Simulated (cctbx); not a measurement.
# What bonding does to the structure factors of WC

WC, hexagonal, space group P6̄m2 (No. 187), with a = 2.922 Å and c = 2.846 Å. Static structure factors of the conventional cell, from a density by PBE in GPAW (a 550 eV cutoff and 9 × 9 × 8 k-points), are set against those of free spherical atoms at the same places. The cell and the atoms were relaxed with PBE first. The right panel gives the relative changes of the structure factors for X-rays and for electrons, without the weakest reflections.

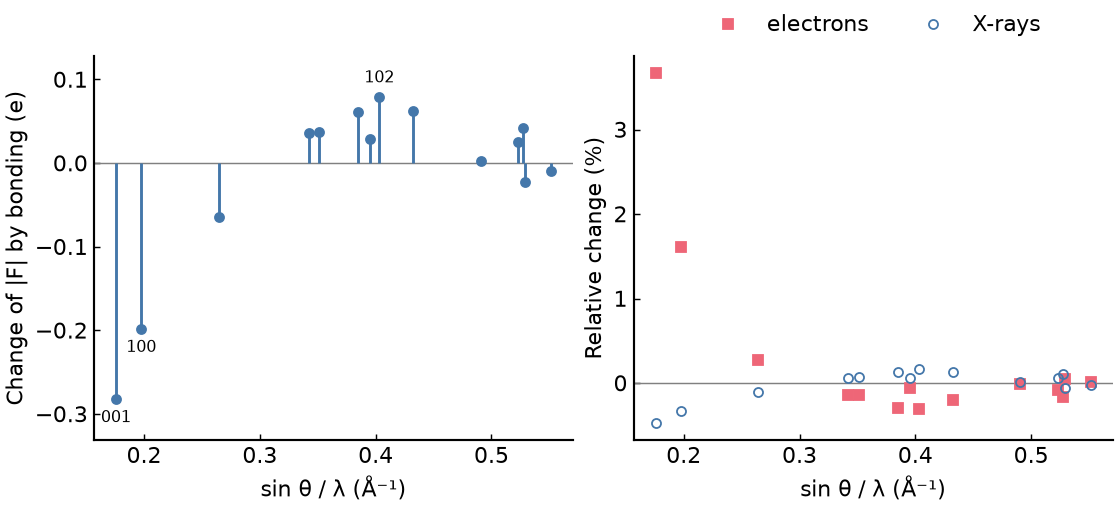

Among the reflections shown the largest change is on 001: |F| goes from 60.30 to 60.02 e, a change of −0.5 %. Past 0.34 Å⁻¹ no reflection shown changes by more than 0.08 e. The outer electrons, which bonding moves, are spread out in space, so they scatter to low angles; the compact cores rule the rest. Electrons feel the nuclei and the electrons together, and at low angles the two nearly cancel, so the same change of density weighs more: for electrons the structure factor of 001 changes by 3.7 %, for X-rays by −0.5 %.

Unless a measurement is named, the values are calculated.

Wall times in the study that this comes from, which may hold more runs than are used here (WC), on shared hosts:

| program | run | level | atoms | k-mesh | cutoff | hardware | wall time |
| --- | --- | --- | --- | --- | --- | --- | --- |
| GPAW | SCF and density | PBE | 2 | 8×9×9 | 550 eV | 4 MPI ranks of Arm Neoverse V2 | 4.6 s |
| cctbx | structure factors | – | – | – | – | 1 thread of Arm Neoverse V2 | 0.28 s |

Each time is that of one step. Some steps read the files of earlier runs, which need not all be listed here.
